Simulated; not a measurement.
# Dielectric response of LiF (001) films, part 3 of 6

Wanted: ε of rocksalt LiF (001) by finite fields on slabs, and the band edges against the vacuum where run.

Plane-wave DFT, PBEsol, built-in PAW (the session's first sound run).

So far, gap on the k-mesh (eV): step 2 (relaxation, 6 atoms, units 3) 6.94; step 4 (applied field, field 0.05 V/Å) 6.78; step 5 (applied field, field -0.05 V/Å) 6.78; step 7 (field 0.05 V/Å, other threshold, other force threshold) 6.88; step 8 (field -0.05 V/Å, other threshold, other force threshold) 6.88.

## (10) Relaxing the film, 8 atoms, units 4

This step: plane-wave DFT, PBEsol, built-in PAW.

System of this step: LiF (001), 4 units. The cell holds 8 atoms: 4 Li and 4 F. Cell: a = 2.850 Å, b = 2.850 Å, c = 24.045 Å, α = 90.0°, β = 90.0°, γ = 90.0°. It derives from LiF (rocksalt LiF). Vacuum lies along c.

The next thickness, treated alike, so that differences show the interior and the faces cancel.

Input file input.yaml:

```yaml
crystal:
  lattice:
    - [2.84964033, 0.0, 0.0]
    - [0.0, 2.84964033, 0.0]
    - [0.0, 0.0, 24.045]
  atoms:
    - { symbol: Li, position: [0.5, 0.5, 0.3742981909] }
    - { symbol: F, position: [0.0, 0.0, 0.3742981909] }
    - { symbol: Li, position: [0.0, 0.0, 0.458099397] }
    - { symbol: F, position: [0.5, 0.5, 0.458099397] }
    - { symbol: Li, position: [0.5, 0.5, 0.541900603] }
    - { symbol: F, position: [0.0, 0.0, 0.541900603] }
    - { symbol: Li, position: [0.0, 0.0, 0.6257018091] }
    - { symbol: F, position: [0.5, 0.5, 0.6257018091] }
kpoints:
  mp_grid: { grid: [10, 10, 1] }
hamiltonian:
  xc: pbesol
scf:
  occupations: { method: fixed }
  convergence: { dr2_threshold: 1.0e-09 }
efield:
  axis: 3
  dipole_correction: true
  ramp_position: 0.97
  ramp_width: 0.06
relax:
  f_tol: 0.003
  max_steps: 100
output:
  write_potential: true
  write_density: true
  volumetric_format: npy
```

Command:

```
$ dft run input.yaml --threads 4 --pin off --max-ram 8192MiB --backend cpu --events-out ev --progress --plain --runs-dir out
```

Numbers of over 12 decimals in the logs are rounded to 6 here.

Log:

```text
[...]
Crystal: 8 atoms, lattice volume = 195.256 Å³
Basis set: ecut = 420 eV, 3853 PW (Γ), exchange–correlation on 40×40×324 points (8 copies of the dense FFT grid, shifted against one another)
Bands: 28, of which v1, the nominal top of the filled ones, is band 20 counted from 1 (19 counted from 0)
Symmetry: 8 space group operations
k-points: 21 of 100
[...]
atoms:
    - { symbol: Li, position: [0.5, 0.5, 0.377443] }
    - { symbol: F, position: [0, 0.0, 0.374704] }
    - { symbol: Li, position: [0, 0.0, 0.458032] }
    - { symbol: F, position: [0.5, 0.5, 0.458665] }
    - { symbol: Li, position: [0.5, 0.5, 0.541968] }
    - { symbol: F, position: [0, 0.0, 0.541335] }
    - { symbol: Li, position: [0, 0.0, 0.622557] }
    - { symbol: F, position: [0.5, 0.5, 0.625296] }
[key lines of the parts left out:]
SCF converged after 6 iterations
Free energy (F): -4025.855937 eV
Fermi energy:    -4.781118 eV
Dipole field:    D = -0.000000 V/Å  (p = -0.000000 e·Å, saw-weighted, corrected)
Work function:   Φ+ = 7.6857 eV   Φ− = 7.6858 eV
```

Elapsed: 21 s, on 4 threads of Arm Neoverse N1, shared host; peak memory 0.46 GiB; 79 s of CPU time.

Relaxation path:

| step | energy less that of the first step (eV) | largest force component (eV/Å) |
| --- | --- | --- |
| 1 | 0.0000 | 0.3355 |
| 2 | -0.0181 | 0.1177 |
| 3 | -0.0221 | 0.0294 |
| 4 | -0.0231 | 0.0108 |
| 5 | -0.0232 | 0.0017 |

Forces are held to the 8 operations that the run works with; a distortion that breaks them can't arise in this run.

The atoms that moved most (Å):

| atom | dx | dy | dz | length |
| --- | --- | --- | --- | --- |
| Li1 | 0.000 | 0.000 | 0.076 | 0.076 |
| Li7 | 0.000 | 0.000 | -0.076 | 0.076 |
| F6 | 0.000 | 0.000 | -0.014 | 0.014 |
| F4 | 0.000 | 0.000 | 0.014 | 0.014 |
| F8 | 0.000 | 0.000 | -0.010 | 0.010 |
| F2 | 0.000 | 0.000 | 0.010 | 0.010 |

The relaxation took 5 steps and lowered the energy by 0.023 eV; the largest force on the free atoms ends at 0.0017 eV/Å.

The gap is 6.98 eV, with the valence edge 7.69 eV and the conduction edge 0.71 eV under the upper vacuum level.

## (11) The relaxed film, single point, 8 atoms, units 4

The next thickness, treated alike, so that differences show the interior and the faces cancel.

input.yaml, the sections that differ from step 10:

```yaml
crystal:
  lattice:
    - [2.84964033, 0.0, 0.0]
    - [0.0, 2.84964033, 0.0]
    - [0.0, 0.0, 24.045]
  atoms:
    - { symbol: Li, position: [0.5, 0.5, 0.3774426249] }
    - { symbol: F, position: [0.0, 0.0, 0.3747042845] }
    - { symbol: Li, position: [0.0, 0.0, 0.4580322033] }
    - { symbol: F, position: [0.5, 0.5, 0.4586645122] }
    - { symbol: Li, position: [0.5, 0.5, 0.5419677972] }
    - { symbol: F, position: [0.0, 0.0, 0.5413354872] }
    - { symbol: Li, position: [0.0, 0.0, 0.6225573755] }
    - { symbol: F, position: [0.5, 0.5, 0.6252957153] }
output:
  eigenvalues: true
  write_potential: true
  write_density: true
  volumetric_format: npy
  elf: true
# kpoints, hamiltonian, scf, efield: as in step 10
# relax: removed
```

Log:

```text
[...]
Crystal: 8 atoms, lattice volume = 195.256 Å³
Basis set: ecut = 420 eV, 3853 PW (Γ)
Bands: 28, of which v1, the nominal top of the filled ones, is band 20 counted from 1 (19 counted from 0)
Symmetry: 8 space group operations
k-points: 21 of 100
[...]
k-point 1: bands = [... 16 lower, -5.0149, -4.9536, -4.9250, -4.8510, 2.3804, 2.4018, 3.2553, 3.9190, ... 4 higher]
  k-point 2: bands = [... 16 lower, -5.1056, -4.9803, -4.9011, -4.8287, 2.9082, 2.9161, 3.8065, 4.4531, ... 4 higher]
  k-point 20: bands = [... 16 lower, -5.8972, -5.8972, -5.1788, -5.1788, 9.6958, 9.6958, 9.7311, 9.7311, ... 4 higher]
[key lines of the parts left out:]
SCF converged after 9 iterations
Free energy (F): -4025.856356 eV
Fermi energy:    -4.781147 eV
Dipole field:    D = 0.000000 V/Å  (p = 0.000000 e·Å, saw-weighted, corrected)
Work function:   Φ+ = 7.6857 eV   Φ− = 7.6858 eV
```

Run time: 7.1 s. Hardware: 4 threads; peak memory 0.46 GiB.

The gap is 6.98 eV, with the valence edge 7.69 eV and the conduction edge 0.71 eV under the upper vacuum level.

## (12) Atoms held, 8 atoms, units 4, field 0.05 V/Å

Changes to input.yaml since step 11:

```diff
@@ -20,3 +20,3 @@
   occupations: { method: fixed }
-  convergence: { dr2_threshold: 1.0e-09 }
+  convergence: { dr2_threshold: 1.0e-10 }
 efield:
@@ -26,4 +26,4 @@
   ramp_width: 0.06
+  amplitude: 0.05
 output:
-  eigenvalues: true
   write_potential: true
@@ -31,2 +31 @@
   volumetric_format: npy
-  elf: true
```

Log:

```text
[...]
Crystal: 8 atoms, lattice volume = 195.256 Å³
Basis set: ecut = 420 eV, 3853 PW (Γ)
Bands: 28, of which v1, the nominal top of the filled ones, is band 20 counted from 1 (19 counted from 0)
Symmetry: 8 space group operations
k-points: 21 of 100
[...]
k-point 0: bands = [... 16 lower, -4.9963, -4.9963, -4.8354, -4.8354, 2.0450, 2.3736, 2.9723, 3.8117, ... 4 higher]
  k-point 1: bands = [... 16 lower, -5.0121, -4.9782, -4.9106, -4.8236, 2.2239, 2.5516, 3.1572, 3.9924, ... 4 higher]
  k-point 2: bands = [... 16 lower, -5.1093, -4.9691, -4.9342, -4.7932, 2.7474, 3.0706, 3.7063, 4.5276, ... 4 higher]
  k-point 20: bands = [... 16 lower, -5.9206, -5.8741, -5.2503, -5.1072, 9.5798, 9.7126, 9.7126, 9.8110, ... 4 higher]
[key lines of the parts left out:]
SCF converged after 11 iterations
Free energy (F): -4025.856608 eV
Fermi energy:    -4.709561 eV
Dipole field:    D = 0.009349 V/Å  (p = 0.010088 e·Å, saw-weighted, corrected)
```

Run time: 7.6 s. Hardware: 4 threads; peak memory 0.44 GiB.

The dipole is 0.0101 e·Å, and the gap on the mesh 6.755 eV.

## (13) Atoms held, 8 atoms, units 4, field -0.05 V/Å

Changes to input.yaml since step 12:

```diff
@@ -26,3 +26,3 @@
   ramp_width: 0.06
-  amplitude: 0.05
+  amplitude: -0.05
 output:
```

Log:

```text
[...]
Crystal: 8 atoms, lattice volume = 195.256 Å³
Basis set: ecut = 420 eV, 3853 PW (Γ)
Bands: 28, of which v1, the nominal top of the filled ones, is band 20 counted from 1 (19 counted from 0)
Symmetry: 8 space group operations
k-points: 21 of 100
[...]
k-point 0: bands = [... 16 lower, -4.9963, -4.9963, -4.8354, -4.8354, 2.0450, 2.3736, 2.9723, 3.8117, ... 4 higher]
  k-point 1: bands = [... 16 lower, -5.0121, -4.9783, -4.9106, -4.8236, 2.2239, 2.5516, 3.1572, 3.9924, ... 4 higher]
  k-point 2: bands = [... 16 lower, -5.1093, -4.9691, -4.9342, -4.7932, 2.7474, 3.0706, 3.7063, 4.5276, ... 4 higher]
  k-point 20: bands = [... 16 lower, -5.9206, -5.8741, -5.2503, -5.1072, 9.5798, 9.7126, 9.7126, 9.8110, ... 4 higher]
[key lines of the parts left out:]
SCF converged after 11 iterations
Free energy (F): -4025.856608 eV
Fermi energy:    -4.709559 eV
Dipole field:    D = -0.009349 V/Å  (p = -0.010088 e·Å, saw-weighted, corrected)
```

Run time: 7.6 s. Hardware: 4 threads; peak memory 0.44 GiB.

The dipole is -0.0101 e·Å, and the gap on the mesh 6.755 eV.

## (14) Response with the atoms held, 8 atoms, units 4

This step: plane-wave DFT, PBEsol, built-in PAW; response to a field along the normal, atoms held.

Local field over the applied field, running mean. From the potentials at -0.05 and 0.05 V/Å; running mean over 2.015 Å, taken twice. The local field over applied field by z:

| z (Å) | local field over applied field |
| --- | --- |
| 5 | 0.999 |
| 6 | 0.985 |
| 7 | 0.899 |
| 8 | 0.690 |
| 9 | 0.507 |
| 10 | 0.466 |
| 11 | 0.478 |
| 12 | 0.481 |
| 13 | 0.478 |
| 14 | 0.467 |
| 15 | 0.502 |
| 16 | 0.679 |
| 17 | 0.892 |
| 18 | 0.984 |
| 19 | 0.999 |

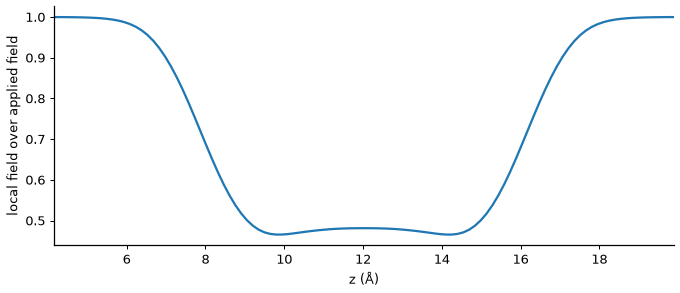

Local field over applied field against z.

The induced dipole is that of a conductor 4.50 Å thick.

## (15) Relaxing the film, 10 atoms, units 5

This step: plane-wave DFT, PBEsol, built-in PAW.

System of this step: LiF (001), 5 units. The cell holds 10 atoms: 5 Li and 5 F. Its edges and angles: a = 2.850 Å, b = 2.850 Å, c = 26.060 Å, α = 90.0°, β = 90.0°, γ = 90.0°. It derives from LiF (rocksalt LiF). Vacuum lies along c.

The next thickness, treated alike, so that differences show the interior and the faces cancel.

Input file input.yaml:

```yaml
crystal:
  lattice:
    - [2.84964033, 0.0, 0.0]
    - [0.0, 2.84964033, 0.0]
    - [0.0, 0.0, 26.06]
  atoms:
    - { symbol: Li, position: [0.5, 0.5, 0.3453568688] }
    - { symbol: F, position: [0.0, 0.0, 0.3453568688] }
    - { symbol: Li, position: [0.0, 0.0, 0.4226784344] }
    - { symbol: F, position: [0.5, 0.5, 0.4226784344] }
    - { symbol: Li, position: [0.5, 0.5, 0.5] }
    - { symbol: F, position: [0.0, 0.0, 0.5] }
    - { symbol: Li, position: [0.0, 0.0, 0.5773215656] }
    - { symbol: F, position: [0.5, 0.5, 0.5773215656] }
    - { symbol: Li, position: [0.5, 0.5, 0.6546431312] }
    - { symbol: F, position: [0.0, 0.0, 0.6546431312] }
kpoints:
  mp_grid: { grid: [10, 10, 1] }
hamiltonian:
  xc: pbesol
scf:
  occupations: { method: fixed }
  convergence: { dr2_threshold: 1.0e-09 }
efield:
  axis: 3
  dipole_correction: true
  ramp_position: 0.97
  ramp_width: 0.06
relax:
  f_tol: 0.003
  max_steps: 100
output:
  write_potential: true
  write_density: true
  volumetric_format: npy
```

Log:

```text
[...]
Crystal: 10 atoms, lattice volume = 211.619 Å³
Basis set: ecut = 420 eV, 4139 PW (Γ), exchange–correlation on 40×40×360 points (8 copies of the dense FFT grid, shifted against one another)
Bands: 35, of which v1, the nominal top of the filled ones, is band 25 counted from 1 (24 counted from 0)
Symmetry: 8 space group operations
k-points: 21 of 100
[...]
- { symbol: F, position: [0, 0.0, 0.346132] }
    - { symbol: Li, position: [0, 0.0, 0.423076] }
    - { symbol: F, position: [0.5, 0.5, 0.423552] }
    - { symbol: Li, position: [0.5, 0.5, 0.500000] }
    - { symbol: F, position: [0, 0.0, 0.500000] }
    - { symbol: Li, position: [0, 0.0, 0.576924] }
    - { symbol: F, position: [0.5, 0.5, 0.576447] }
    - { symbol: Li, position: [0.5, 0.5, 0.651364] }
    - { symbol: F, position: [0, 0.0, 0.653868] }
[key lines of the parts left out:]
SCF converged after 6 iterations
Free energy (F): -5032.411887 eV
Fermi energy:    -4.331495 eV
Dipole field:    D = 0.000000 V/Å  (p = 0.000000 e·Å, saw-weighted, corrected)
Work function:   Φ+ = 7.6828 eV   Φ− = 7.6825 eV
```

Run time: 25 s. Hardware: 4 threads; peak memory 0.53 GiB.

Step by step:

| step | energy less that of the first step (eV) | largest force component (eV/Å) |
| --- | --- | --- |
| 1 | 0.0000 | 0.3355 |
| 2 | -0.0185 | 0.1235 |
| 3 | -0.0225 | 0.0320 |
| 4 | -0.0235 | 0.0084 |
| 5 | -0.0236 | 0.0002 |

The run keeps the 8 symmetry operations that it works with, so distortions that break them were not tested.

The atoms that moved most (Å):

| atom | dx | dy | dz | length |
| --- | --- | --- | --- | --- |
| Li1 | 0.000 | 0.000 | 0.085 | 0.085 |
| Li9 | 0.000 | 0.000 | -0.085 | 0.085 |
| F8 | 0.000 | 0.000 | -0.023 | 0.023 |
| F4 | 0.000 | 0.000 | 0.023 | 0.023 |
| F2 | 0.000 | 0.000 | 0.020 | 0.020 |
| F10 | 0.000 | 0.000 | -0.020 | 0.020 |
| Li7 | 0.000 | 0.000 | -0.010 | 0.010 |
| Li3 | 0.000 | 0.000 | 0.010 | 0.010 |

The relaxed structure:

```cif
data_structure
_symmetry_space_group_name_H-M 'P 1'
_symmetry_Int_Tables_number 1
_cell_length_a 2.8496
_cell_length_b 2.8496
_cell_length_c 26.0600
_cell_angle_alpha 90.000
_cell_angle_beta 90.000
_cell_angle_gamma 90.000
_cell_volume 211.62
loop_
_atom_site_label
_atom_site_type_symbol
_atom_site_fract_x
_atom_site_fract_y
_atom_site_fract_z
_atom_site_occupancy
Li1 Li 0.50000 0.50000 0.34864 1
F2 F 0.00000 0.00000 0.34613 1
Li3 Li 0.00000 0.00000 0.42308 1
F4 F 0.50000 0.50000 0.42355 1
Li5 Li 0.50000 0.50000 0.50000 1
F6 F 0.00000 0.00000 0.50000 1
Li7 Li 0.00000 0.00000 0.57692 1
F8 F 0.50000 0.50000 0.57645 1
Li9 Li 0.50000 0.50000 0.65136 1
F10 F 0.00000 0.00000 0.65387 1
```

The relaxation took 5 steps and lowered the energy by 0.024 eV; the largest force on the free atoms ends at 2.5e-4 eV/Å.

The gap is 6.98 eV, with the valence edge 7.68 eV and the conduction edge 0.70 eV under the upper vacuum level.

## (16) The relaxed film, single point, 10 atoms, units 5

The next thickness, treated alike, so that differences show the interior and the faces cancel.

input.yaml, the sections that differ from step 15:

```yaml
crystal:
  lattice:
    - [2.84964033, 0.0, 0.0]
    - [0.0, 2.84964033, 0.0]
    - [0.0, 0.0, 26.06]
  atoms:
    - { symbol: Li, position: [0.5, 0.5, 0.3486362614] }
    - { symbol: F, position: [0.0, 0.0, 0.346131603] }
    - { symbol: Li, position: [0.0, 0.0, 0.4230764172] }
    - { symbol: F, position: [0.5, 0.5, 0.4235524999] }
    - { symbol: Li, position: [0.5, 0.5, 0.5000000002] }
    - { symbol: F, position: [0.0, 0.0, 0.5] }
    - { symbol: Li, position: [0.0, 0.0, 0.5769235825] }
    - { symbol: F, position: [0.5, 0.5, 0.5764474991] }
    - { symbol: Li, position: [0.5, 0.5, 0.6513637393] }
    - { symbol: F, position: [0.0, 0.0, 0.6538683974] }
output:
  eigenvalues: true
  write_potential: true
  write_density: true
  volumetric_format: npy
# kpoints, hamiltonian, scf, efield: as in step 15
# relax: removed
```

Log:

```text
[...]
Crystal: 10 atoms, lattice volume = 211.619 Å³
Basis set: ecut = 420 eV, 4139 PW (Γ)
Bands: 35, of which v1, the nominal top of the filled ones, is band 25 counted from 1 (24 counted from 0)
Symmetry: 8 space group operations
k-points: 21 of 100
[...]
k-point 1: bands = [... 21 lower, -4.5701, -4.4711, -4.4662, -4.4084, 2.8315, 2.8464, 3.7009, 4.3541, ... 6 higher]
  k-point 2: bands = [... 21 lower, -4.5673, -4.5522, -4.4281, -4.3882, 3.3549, 3.3654, 4.2507, 4.8925, ... 6 higher]
  k-point 20: bands = [... 21 lower, -5.4057, -5.3701, -4.7339, -4.7238, 10.1417, 10.1423, 10.1860, 10.1860, ... 6 higher]
[key lines of the parts left out:]
SCF converged after 9 iterations
Free energy (F): -5032.412214 eV
Fermi energy:    -4.331455 eV
Dipole field:    D = 0.000000 V/Å  (p = 0.000000 e·Å, saw-weighted, corrected)
Work function:   Φ+ = 7.6829 eV   Φ− = 7.6826 eV
```

Elapsed: 8.4 s, on 4 threads; peak memory 0.55 GiB.

The gap is 6.98 eV, with the valence edge 7.68 eV and the conduction edge 0.70 eV under the upper vacuum level.

## (17) Atoms held, 10 atoms, units 5, field 0.05 V/Å

Changes to input.yaml since step 16:

```diff
@@ -22,3 +22,3 @@
   occupations: { method: fixed }
-  convergence: { dr2_threshold: 1.0e-09 }
+  convergence: { dr2_threshold: 1.0e-10 }
 efield:
@@ -28,4 +28,4 @@
   ramp_width: 0.06
+  amplitude: 0.05
 output:
-  eigenvalues: true
   write_potential: true
```

Log:

```text
[...]
Crystal: 10 atoms, lattice volume = 211.619 Å³
Basis set: ecut = 420 eV, 4139 PW (Γ)
Bands: 35, of which v1, the nominal top of the filled ones, is band 25 counted from 1 (24 counted from 0)
Symmetry: 8 space group operations
k-points: 21 of 100
[...]
k-point 0: bands = [... 21 lower, -4.5290, -4.5290, -4.3675, -4.3675, 2.4695, 2.8447, 3.4053, 4.2521, ... 6 higher]
  k-point 1: bands = [... 21 lower, -4.5552, -4.5163, -4.4405, -4.3554, 2.6482, 3.0230, 3.5896, 4.4345, ... 6 higher]
  k-point 2: bands = [... 21 lower, -4.5987, -4.5078, -4.4864, -4.3233, 3.1715, 3.5425, 4.1375, 4.9737, ... 6 higher]
  k-point 20: bands = [... 21 lower, -5.3880, -5.3704, -4.8243, -4.6334, 10.0020, 10.1381, 10.1381, 10.2504, ... 6 higher]
[key lines of the parts left out:]
SCF converged after 11 iterations
Free energy (F): -5032.412524 eV
Fermi energy:    -4.235957 eV
Dipole field:    D = 0.010615 V/Å  (p = 0.012415 e·Å, saw-weighted, corrected)
```

Wall time 9.4 s (4 threads); peak memory 0.53 GiB.

The dipole is 0.0124 e·Å, and the gap on the mesh 6.705 eV.

## (18) Single point, 10 atoms, units 5, field -0.05 V/Å

Changes to input.yaml since step 17:

```diff
@@ -28,3 +28,3 @@
   ramp_width: 0.06
-  amplitude: 0.05
+  amplitude: -0.05
 output:
```

Log:

```text
[...]
Crystal: 10 atoms, lattice volume = 211.619 Å³
Basis set: ecut = 420 eV, 4139 PW (Γ)
Bands: 35, of which v1, the nominal top of the filled ones, is band 25 counted from 1 (24 counted from 0)
Symmetry: 8 space group operations
k-points: 21 of 100
[...]
k-point 0: bands = [... 21 lower, -4.5290, -4.5290, -4.3675, -4.3675, 2.4695, 2.8447, 3.4052, 4.2520, ... 6 higher]
  k-point 1: bands = [... 21 lower, -4.5552, -4.5163, -4.4405, -4.3554, 2.6482, 3.0230, 3.5896, 4.4345, ... 6 higher]
  k-point 2: bands = [... 21 lower, -4.5987, -4.5078, -4.4864, -4.3233, 3.1715, 3.5425, 4.1375, 4.9737, ... 6 higher]
  k-point 20: bands = [... 21 lower, -5.3880, -5.3704, -4.8243, -4.6334, 10.0020, 10.1381, 10.1381, 10.2504, ... 6 higher]
[key lines of the parts left out:]
SCF converged after 11 iterations
Free energy (F): -5032.412524 eV
Fermi energy:    -4.235957 eV
Dipole field:    D = -0.010615 V/Å  (p = -0.012415 e·Å, saw-weighted, corrected)
```

Wall time 9.4 s (4 threads); peak memory 0.53 GiB; 35 s of CPU time.

The dipole is -0.0124 e·Å, and the gap on the mesh 6.705 eV.

## (19) Response with the atoms held, 10 atoms, units 5

This step: plane-wave DFT, PBEsol, built-in PAW; response to a field along the normal, atoms held.

Local field over the applied field, running mean. From the potentials at -0.05 and 0.05 V/Å; running mean over 2.015 Å, taken twice. Table of local field over applied field by z:

| z (Å) | local field over applied field |
| --- | --- |
| 6 | 0.986 |
| 8 | 0.692 |
| 10 | 0.466 |
| 12 | 0.481 |
| 14 | 0.481 |
| 16 | 0.467 |
| 18 | 0.678 |
| 20 | 0.984 |
| 22 | 1.000 |

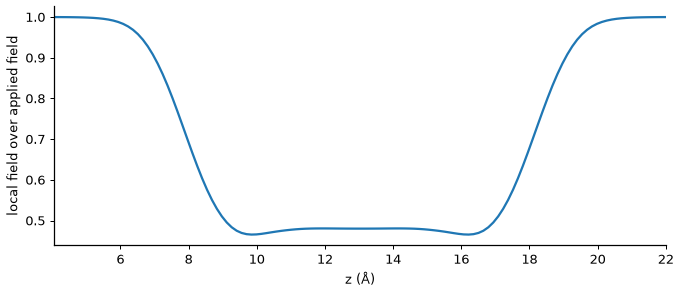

Local field over applied field, plotted against z.

The induced dipole is that of a conductor 5.53 Å thick.

## (20) Field on, atoms free, 10 atoms, units 5, field 0.05 V/Å

This step: plane-wave DFT, PBEsol, built-in PAW.

The same pair of relaxations in the field for this thickness.

Changes to input.yaml since step 18:

```diff
@@ -28,3 +28,6 @@
   ramp_width: 0.06
-  amplitude: -0.05
+  amplitude: 0.05
+relax:
+  f_tol: 0.0006
+  max_steps: 70
 output:
```

Log:

```text
[...]
Crystal: 10 atoms, lattice volume = 211.619 Å³
Basis set: ecut = 420 eV, 4139 PW (Γ), exchange–correlation on 40×40×360 points (8 copies of the dense FFT grid, shifted against one another)
Bands: 35, of which v1, the nominal top of the filled ones, is band 25 counted from 1 (24 counted from 0)
Symmetry: 8 space group operations
k-points: 21 of 100
[...]
- { symbol: Li, position: [0.5, 0.5, 0.348706] }
    - { symbol: F, position: [0, 0.0, 0.346041] }
    - { symbol: Li, position: [0, 0.0, 0.423138] }
    - { symbol: F, position: [0.5, 0.5, 0.423497] }
    - { symbol: Li, position: [0.5, 0.5, 0.500069] }
    - { symbol: F, position: [0, 0.0, 0.499940] }
    - { symbol: Li, position: [0, 0.0, 0.576986] }
    - { symbol: F, position: [0.5, 0.5, 0.576397] }
    - { symbol: Li, position: [0.5, 0.5, 0.651443] }
    - { symbol: F, position: [0, 0.0, 0.653782] }
[key lines of the parts left out:]
SCF converged after 5 iterations
Free energy (F): -5032.412419 eV
Fermi energy:    -4.313684 eV
Dipole field:    D = 0.018178 V/Å  (p = 0.021259 e·Å, saw-weighted, corrected)
```

It took 20 s on 4 threads; peak memory 0.52 GiB.

Hardly anything moved in the relaxation; the energy changed by under 0.2 meV an atom.

The relaxation took 4 steps and lowered the energy by 2.2e-4 eV; the largest force on the free atoms ends at 4.0e-4 eV/Å.

The dipole is 0.0213 e·Å, and the gap on the mesh 6.878 eV.

(Part 3 of 6 ends here.)

[Logs are printed without paths, hosts, clocks, repeated set-up lines and the standing remarks that a program may print on its own settings, such as how far it seeks lower states.]

[Hosts, paths, dates, database ids (printed as entryN), source tags and the programs' standing remarks are cut or masked in the printed files.]

[Maps of the electrostatic potential energy from the program leave out the sawtooth potential of an applied field or a dipole correction, so their vacuum need not be flat; planar profiles and work functions include it.]
